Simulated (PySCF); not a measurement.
Coordinates of C₅H₄F₄O₂, SMILES O=C([C@@H]1OC[C@@H]1F)C(F)(F)F (Å):

```xyz
15

O      1.5971    -0.1996     1.6447
C      1.0769    -0.3438     0.5765
C     -0.4164    -0.5590     0.4336
O     -0.8645    -0.9961    -0.8360
C     -1.5861     0.2160    -1.0732
C     -1.2245     0.7513     0.3096
F     -0.4843     1.8917     0.3204
C      1.9265    -0.3191    -0.7152
F      1.4140     0.5387    -1.6005
F      3.1645     0.0516    -0.4441
F      1.9529    -1.5299    -1.2631
H     -0.7274    -1.2219     1.2594
H     -1.1490     0.8140    -1.8890
H     -2.6555     0.0354    -1.2669
H     -2.0483     0.8553     1.0308
```

GIAO shifts, ωB97X-D/pcSseg-2 with PySCF, at a PBE0-D3(BJ)/def2-SVP geometry (no frequency check), against TMS for ¹H computed at the same level. Gas phase, fully decoupled, line heights follow the number of nuclei, widths are arbitrary (no quadrupolar broadening); values of one conformer, averaged over methyl-type rotors and exact or near symmetry; other conformers aren't averaged in.

How many ¹H lines appear, and where?

Answer. 4 signals.


```csv
δ (ppm),nuclei,atoms
5.36,1,H15
5.14,1,H12
4.92,1,H13
4.75,1,H14
```

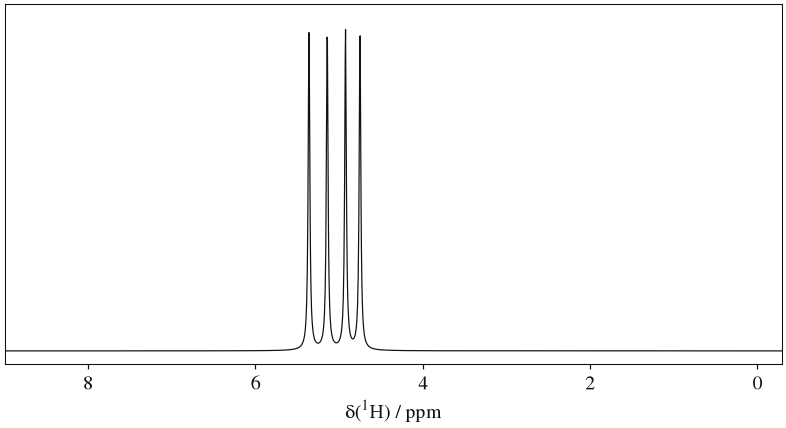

The wB97X-D/pcSseg-2 NMR shielding run behind this (15 atoms in its input) took 2.5 min of wall time on one thread of Arm Neoverse V2, with a peak memory of 2.8 GiB. The host was shared, so the time is rough.
